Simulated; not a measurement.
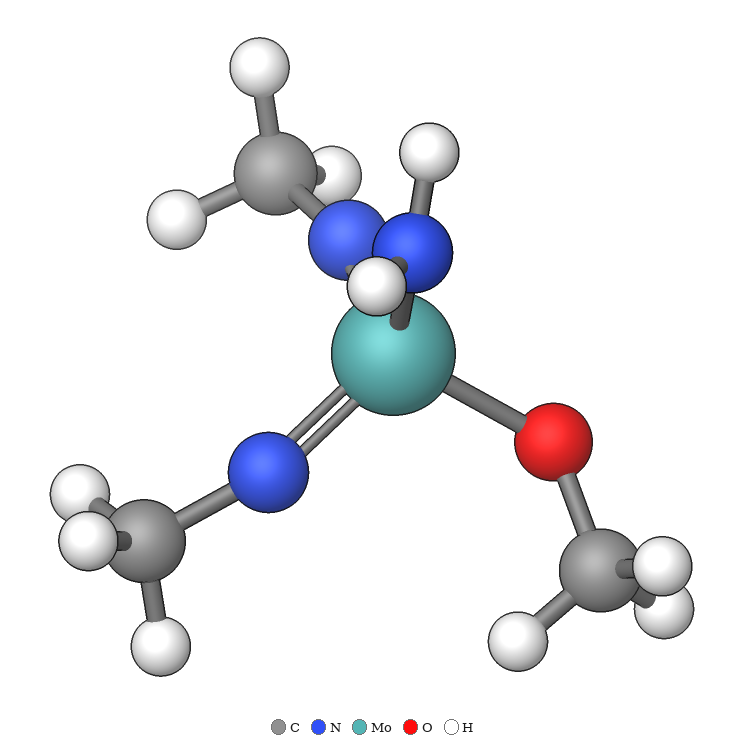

The structure as it stands in the input.

The calculation was set up as follows.

```yaml
crystal:
  periodic: [false, false, false]
  atoms:
    - {symbol: C, position_ang: [1.125216, -0.942779, -2.644794]}
    - {symbol: N, position_ang: [1.031111, -0.722064, -1.248519]}
    - {symbol: Mo, position_ang: [0.531994, -0.109414, 0.291544]}
    - {symbol: N, position_ang: [2.063369, 0.796159, 1.096427]}
    - {symbol: N, position_ang: [-0.717360, 1.081604, 0.134583]}
    - {symbol: C, position_ang: [-1.655862, 1.942238, -0.490864]}
    - {symbol: O, position_ang: [-0.121214, -1.566002, 1.315877]}
    - {symbol: C, position_ang: [-1.064619, -1.568306, 2.349156]}
    - {symbol: H, position_ang: [2.142987, -0.736601, -2.995925]}
    - {symbol: H, position_ang: [0.437520, -0.301070, -3.207197]}
    - {symbol: H, position_ang: [0.894500, -1.986591, -2.886850]}
    - {symbol: H, position_ang: [3.017522, 0.610398, 0.829383]}
    - {symbol: H, position_ang: [1.990453, 1.681750, 1.572046]}
    - {symbol: H, position_ang: [-2.672436, 1.717518, -0.149270]}
    - {symbol: H, position_ang: [-1.632719, 1.848936, -1.582245]}
    - {symbol: H, position_ang: [-1.443917, 2.986454, -0.233783]}
    - {symbol: H, position_ang: [-0.579630, -1.399761, 3.318241]}
    - {symbol: H, position_ang: [-1.561926, -2.543700, 2.381563]}
    - {symbol: H, position_ang: [-1.826890, -0.792867, 2.207126]}
basis:
  gaussian: {orbitals: def2-SVP}
hamiltonian: {xc: {name: revPBE}, dispersion: d3bjatm}
md: {timestep: 0.5 fs, n_steps: 50, ensemble: nvt_nose_hoover, temperature: 500, initial_velocities: maxwell_boltzmann, seed: 297}
```

Command:

```sh
dft run in.yaml --threads 4 --pin off --events-out ev --progress --plain --max-ram 66560MiB --backend cuda --devices 0, --max-vram 37GiB
```

Output (its end):

```
mean field -11657.04891920 eV, -428.3886463492 hartree, gradient 3.5e-5 eV, S^2 0.000000; 1 other end points of the search recorded, 0 dependent functions left out
the calculation of the forces begins
reference -11657.04900880 eV, -428.3886496419 hartree; 36, 36 occupied and 148, 148 virtual orbitals, 2074 factors
md step    50: t =    25.00 fs  T =   390.3 K  F+E_penalty+E_count = -11658.15270106 eV  E_kin = 0.857573 eV  conserved = -11657.31165621 eV  (41 SCF iters, 11 dispersion substeps)
Total energy: -11658.15279066 eV, -428.4292128770 hartree
Atom 0 at     1.119950    -1.084307    -2.681904 Å, force     1.802289     0.329674     0.702514 eV/Å
Atom 1 at     1.055787    -0.720317    -1.295535 Å, force    -0.228902     0.109961     0.841408 eV/Å
Atom 2 at     0.553925    -0.108736     0.300264 Å, force     0.671599     0.698912    -1.257646 eV/Å
Atom 3 at     2.102356     0.909334     1.113455 Å, force    -0.747623    -0.366443     0.248630 eV/Å
Atom 4 at    -0.711780     1.117051     0.153374 Å, force    -0.436093    -0.198956    -0.302544 eV/Å
Atom 5 at    -1.758144     1.985098    -0.379934 Å, force    -0.366819    -1.465639     1.494857 eV/Å
Atom 6 at    -0.142765    -1.657633     1.253824 Å, force     0.227534     0.606181    -0.403297 eV/Å
Atom 7 at    -1.123128    -1.508044     2.239856 Å, force    -0.298197    -1.311562     1.065031 eV/Å
Atom 8 at     2.154971    -0.847936    -3.124129 Å, force    -0.922844    -0.023449     0.337774 eV/Å
Atom 9 at     0.351518    -0.636734    -3.292686 Å, force    -0.763528     0.692443    -0.593041 eV/Å
Atom 10 at     1.008785    -2.163112    -2.771267 Å, force    -0.106768    -0.889761    -0.065305 eV/Å
Atom 11 at     3.057118     0.525540     1.182191 Å, force    -0.228205     0.242638    -0.083017 eV/Å
Atom 12 at     1.955719     1.716921     1.754840 Å, force     0.195538    -0.557191    -0.486928 eV/Å
Atom 13 at    -2.722752     1.785668     0.192986 Å, force     0.608625     0.132326    -0.337214 eV/Å
Atom 14 at    -2.016209     1.907167    -1.438570 Å, force     0.263973    -0.371061    -0.717757 eV/Å
Atom 15 at    -1.483185     3.003170    -0.172297 Å, force     0.281060     1.276978     0.177117 eV/Å
Atom 16 at    -0.758290    -0.999815     3.155746 Å, force     0.316406    -0.048648     0.231926 eV/Å
Atom 17 at    -1.525792    -2.532324     2.559618 Å, force     0.399019     0.727742    -0.245952 eV/Å
Atom 18 at    -1.985427    -0.916137     1.939889 Å, force    -0.667065     0.415854    -0.606555 eV/Å
Dipole moment:    -0.123927     0.319881    -0.015924 e Å
```

The calculation finished and met its thresholds.

Time and hardware: the calculation behind this (19 atoms in its input) needed 97 s of wall time on one NVIDIA H100 GPU, with 4 threads of AMD EPYC 7R13. The host and GPU were shared, so the time is rough. The program was a development build.
